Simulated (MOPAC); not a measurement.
**PM7- run of BNH2F (SMILES N[B]F)**

Aim: the vertical ionisation energy of BNH2F at PM7-, from 2 runs. 

Program for the calculation: MOPAC 23.2.5.

10 further runs of the same task are left out: 10 set aside as unsound or not needed.

## (1) The molecule

The species is BNH2F (5 atoms), meant as a doublet with charge 0. As SMILES, `N[B]F`. The shape was relaxed beforehand at PM7-. This is one conformer, not always the lowest.

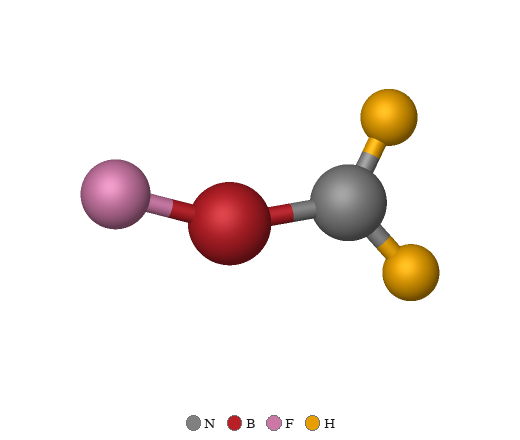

The structure, seen from a chosen angle (nitrogen grey, boron red, fluorine pink, hydrogen amber).

## (2) Vibrational wavenumbers at PM7-

input.mop reads:

```
UHF THERMO(200,600,200) FORCE PM7- AUX(PRECISION=6) THREADS=1
PM7- frequencies

N     -0.355523 1     0.321788 1    -0.334267 1
B      0.345290 1    -0.648037 1     0.240984 1
F      1.210707 1    -1.168241 1     1.046866 1
H     -1.039798 1     0.159146 1    -1.052431 1
H     -0.288878 1     1.303609 1    -0.127986 1
```

Started as:

```console
$ mopac input.mop
```

input.out, cut to the lines that bear on the results:

```text
MOPAC v23.2.5
PM7- CALCULATION RESULTS
[...]
           Empirical Formula: H2 N B F  =     5 atoms
      MOLECULAR POINT GROUP   :   Cs
[...]
 DIPOLE           X         Y         Z       TOTAL
 POINT-CHG.    -3.428    -0.714     0.000     3.501
 HYBRID        -0.314     0.488     0.000     0.580
 SUM           -3.741    -0.226     0.000     3.748
          GRADIENT NORM =   0.03766
[...]
          ZERO POINT ENERGY      17.046 KCAL/MOL
[...]
 FREQUENCY           146.14         N 1 -- H 5         +31.1% (259.3%)     69.1%
[...]
 FREQUENCY           414.17         N 1 -- B 2         +30.2% ( 66.7%)      0.0%
[...]
 FREQUENCY          1579.42         N 1 -- B 2         +47.6% ( 90.2%)     97.5%
[...]
 FREQUENCY          1632.04         N 1 -- H 5         +44.0% ( 55.7%)      1.3%
[...]
 FREQUENCY          2728.79         N 1 -- H 5         +59.7% ( 79.1%)     98.9%
[...]
 FREQUENCY          2795.89         N 1 -- H 4         +60.7% ( 76.4%)     98.6%
[...]
   TEMP. (K)   PARTITION FUNCTION   H.O.F.    ENTHALPY  HEAT CAPACITY ENTROPY
                                   KCAL/MOL   CAL/MOLE    CAL/K/MOL  CAL/K/MOL
 298.00  VIB.     0.2391D+01                   709.0225     5.0552     4.1118
         ROT.     0.6624D+04                   888.2803     2.9808    20.4650
         INT.     0.1584D+05                  1597.3028     8.0360    24.5768
         TRA.     0.3000D+27                  1480.4672     4.9680    37.3901
         TOT.                      -75.929    3077.7700    13.0040    61.9669
 200.00  VIB.     0.1629D+01                   302.0620     3.2557     2.4797
         ROT.     0.3642D+04                   596.1613     2.9808    19.2763
[...]
           FORCE CONSTANT IN CARTESIAN COORDINATES (Millidynes/A)
    ATOM   CHEMICAL       X               Y               Z
   NUMBER   SYMBOL  FORCE CONSTANT  FORCE CONSTANT  FORCE CONSTANT
      1       N        9.214532        5.681394        1.341684
      2       B       11.572505        1.370625        0.673586
      3       F        5.843022        0.984281        0.169714
      4       H        2.019451        3.225119        0.183045
      5       H        2.141915        3.066348        0.173989
[...]
 * JOB ENDED NORMALLY *
[...]
```

Wall time 0.14 s (1 thread of Arm Neoverse N1, shared host).

## (3) The singlet cation: a single-point energy at PM7-

job.mop reads:

```
CHARGE=1 DISP 1SCF PM7- THREADS=1 AUX(PRECISION=6)
BFH2N charge 1

N     -0.355523 +1     0.321788 +1    -0.334267 +1
B      0.345290 +1    -0.648037 +1     0.240984 +1
F      1.210707 +1    -1.168241 +1     1.046866 +1
H     -1.039798 +1     0.159146 +1    -1.052431 +1
H     -0.288878 +1     1.303609 +1    -0.127986 +1
```

Started as:

```console
$ mopac job.mop
```

job.out, cut to the lines that bear on the results:

```text
MOPAC v23.2.5
PM7- CALCULATION RESULTS
[...]
           Empirical Formula: H2 N B F  =     5 atoms
      MOLECULAR POINT GROUP   :   Cs
[...]
     SCF FIELD WAS ACHIEVED
[...]
                              SUM =         92.38732 KCAL/MOL = FINAL HEAT OF FORMATION
          TOTAL ENERGY            =       -729.47058 EV
          ELECTRONIC ENERGY       =      -1377.73882 EV
          CORE-CORE REPULSION     =        648.26825 EV
          COSMO AREA              =         75.59 SQUARE ANGSTROMS
          COSMO VOLUME            =         56.75 CUBIC ANGSTROMS
          IONIZATION POTENTIAL    =         17.753561 EV
          HOMO LUMO ENERGIES (EV) =        -17.754 -7.060
          NO. OF FILLED LEVELS    =          8
          MOLECULAR WEIGHT        =         45.8309         POINT GROUP:  Cs
[...]
                             CARTESIAN COORDINATES
   1    N       -0.355523000     0.321788000    -0.334267000
   2    B        0.345290000    -0.648037000     0.240984000
   3    F        1.210707000    -1.168241000     1.046866000
   4    H       -1.039798000     0.159146000    -1.052431000
   5    H       -0.288878000     1.303609000    -0.127986000
           Empirical Formula: H2 N B F  =     5 atoms
      MOLECULAR POINT GROUP   :   Cs
[...]
              NET ATOMIC CHARGES AND DIPOLE CONTRIBUTIONS
  ATOM NO.   TYPE          CHARGE      No. of ELECS.   s-Pop       p-Pop
    1          N          -0.462747        5.4627     1.49996     3.96278
    2          B           0.932032        2.0680     0.63949     1.42847
    3          F          -0.145419        7.1454     1.94290     5.20252
    4          H           0.327807        0.6722     0.67219
    5          H           0.348326        0.6517     0.65167
 DIPOLE           X         Y         Z       TOTAL
 POINT-CHG.    -2.770     2.065    -2.523     4.278
 HYBRID        -0.269    -0.300    -0.316     0.512
 SUM           -3.039     1.765    -2.838     4.517
[...]
 * JOB ENDED NORMALLY *
[...]
```

It took 0.04 s on 1 thread of Arm Neoverse N1, shared host.

## (4) What came out

At PM7-:

```
                                          quantity           value
                    run 2, PM7-: heat of formation  -75.9 kcal/mol
           run 2, PM7-: lowest harmonic wavenumber        146 cm⁻¹
          run 2, PM7-: highest harmonic wavenumber       2796 cm⁻¹
                    run 2, PM7-: zero-point energy     71.3 kJ/mol
                      singlet cation: total energy    -26.80755 Eh
                       singlet cation: HOMO energy       -17.75 eV
                       singlet cation: LUMO energy        -7.06 eV
                     singlet cation: HOMO–LUMO gap        10.69 eV
                 singlet cation: heat of formation   92.4 kcal/mol
vertical ionisation energy (to the singlet cation)        7.299 eV
```

In words: The vertical ionisation energy comes to 7.30 eV (168 kcal/mol). Only the singlet of the ionised species was computed; a triplet could lie lower. All 9 modes (run 2, PM7-) are real, so the shape is a minimum at this level.
